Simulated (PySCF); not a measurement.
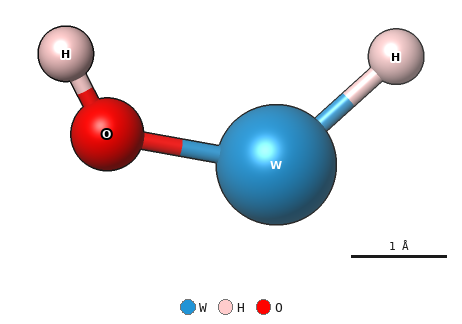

**Figure 1.** The input geometry (ball-and-stick view, seen at a tilt). Sticks mark near contacts.

Run report: WHOH, frequency calculation

- system: WHOH
- method: UKS-based PBE0, W def2-TZVP with ECP60, H def2-TZVP, O def2-TZVP; non-relativistic Hamiltonian with a scalar-relativistic core potential; density fitting (PySCF 2.14.0)

Input file:
```python
from pyscf import gto, scf, dft
mol = gto.M(atom='''
W      0.135319    -0.037404    -0.060741
H      1.640935     0.314463     0.663548
O     -1.546646     0.358744     0.568878
H     -1.782577     0.812173     1.382483''',
    basis={'W': 'def2-TZVP', 'H': 'def2-TZVP', 'O': 'def2-TZVP'},
    ecp={'W': 'def2-TZVP'},
    charge=0, spin=0)
mf = dft.UKS(mol, xc='PBE0')
mf.grids.atom_grid = (75, 302)
aux = {'W': 'def2-universal-JKFIT', 'H': 'def2-universal-JKFIT', 'O': 'def2-universal-JKFIT'}
mf = mf.density_fit(auxbasis=aux)
mf.conv_tol = 1e-09
mf.diis_space = 10
mf.max_cycle = 60
mf.verbose = 4
mf.kernel()
```

The script is an equivalent of the set-up of the self-consistent field. The run itself was carried out by a driver, which started from the orbitals of the step before it where there was one and computed the further properties.

Run on 2 threads of AMD EPYC (Zen 5), 128 GiB of memory available, shared host.

Launched with:
```bash
OMP_NUM_THREADS=2 python axn.py task.json out
```

The program's output:
```
init E= -143.350533601063
  alpha nocc = 12  HOMO = -0.205908867117539  LUMO = -0.0731905449303613
  beta  nocc = 12  HOMO = -0.205914454573006  LUMO = -0.0731905449303613
  HOMO = -0.205908867118  LUMO = -0.0731905449304  gap/eV = 3.61145
cycle= 1 E= -143.350533601067  delta_E= -4.06e-12  |g|= 8.67e-07  |ddm|= 4.28e-06
  alpha nocc = 12  HOMO = -0.205908786299416  LUMO = -0.0731904944555476
  beta  nocc = 12  HOMO = -0.20591440938782  LUMO = -0.0731904944555476
  HOMO = -0.205908786299  LUMO = -0.0731904944555  gap/eV = 3.61145
Extra cycle  E= -143.350533601075  delta_E= -8.21e-12  |g|= 8.67e-07  |ddm|= 4.04e-06
converged SCF energy = -143.350533601075  <S^2> = 1.4304276  2S+1 = 2.5926262
```

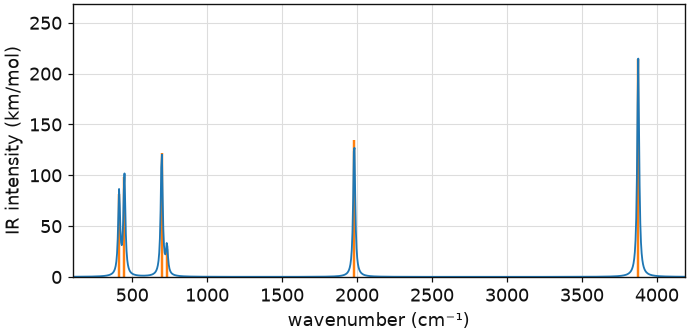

**Figure 2.** Harmonic infrared spectrum, unscaled: sticks (degenerate modes added up, dark ones marked on the axis) with a Lorentzian envelope of 16 cm⁻¹ full width, scaled to the tallest stick. 6 modes from 413 to 3875 cm⁻¹, none imaginary. The strongest line is at 3875 cm⁻¹ (215 km/mol). All modes, in cm⁻¹ (km/mol): 413 (82), 448 (98), 697 (122), 732 (28), 1981 (135), 3875 (215).

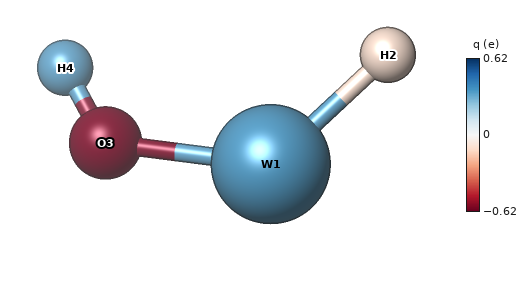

**Figure 3.** Mulliken charges, as the colour of each atom (ball-and-stick view, seen at a tilt; atoms are numbered from 1 in the order of the input). By element: W +0.34, H −0.10 to +0.36 and O −0.59 e.

Results in brief:

```csv
quantity,value
outcome,converged
total energy,−143.350534 hartree
⟨S²⟩,1.430
HOMO,−5.60 eV
LUMO,−1.99 eV
zero-point energy,0.018562 hartree
dipole moment,0.93 D
"wavenumbers, lowest and highest",413 and 3875 cm⁻¹
wall time,52 s (CPU time 1.9 min)
peak memory,1.1 GiB
```

Remarks:

Checks after the run noted: the SCF density has lower symmetry than the nuclear frame; spin contamination. ⟨S²⟩ is 1.43 against 0.00 for a pure state: the solution is spin-contaminated.
